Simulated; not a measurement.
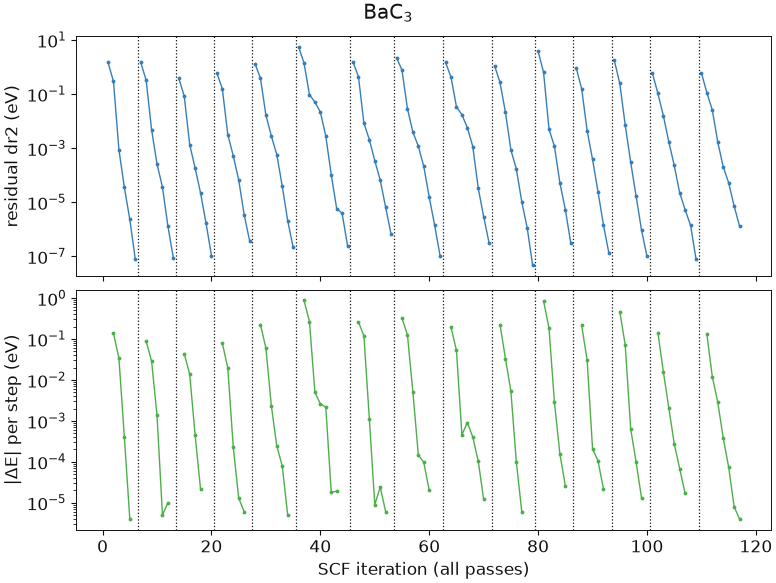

The plot shows the SCF iterations of a calculation: density residual dr2, step-to-step change of the Harris–Foulkes energy. Each stretch between dotted lines is the SCF of one geometry step of a relaxation. Energy differences below 3 × 10⁻⁶ eV aren't drawn. The starting density is a sum of atomic densities corrected by a trained network.

The run: BaC3 (P1, 8 atoms in the cell), by DFT PBE, scalar-relativistic, plane waves, PAW; cutoff 420 eV, 6×6×6 k-mesh, Gaussian smearing of 0.1 eV.

Question: Was self-consistency reached?

Answer: It did not finish: the time limit cut it off after 117 iterations in all. There are 15 passes, of 6 to 10 iterations. In pass 15, the residual is still falling at the last step (down to 1.3 × 10⁻⁶).

Cost: the PBE cell relaxation behind this (8 atoms in its input) was stopped at its time limit after 14 min of wall time on one thread of Arm Neoverse V1, with a peak memory of 0.56 GiB. The host was shared, so the time is rough. The program was a development build.
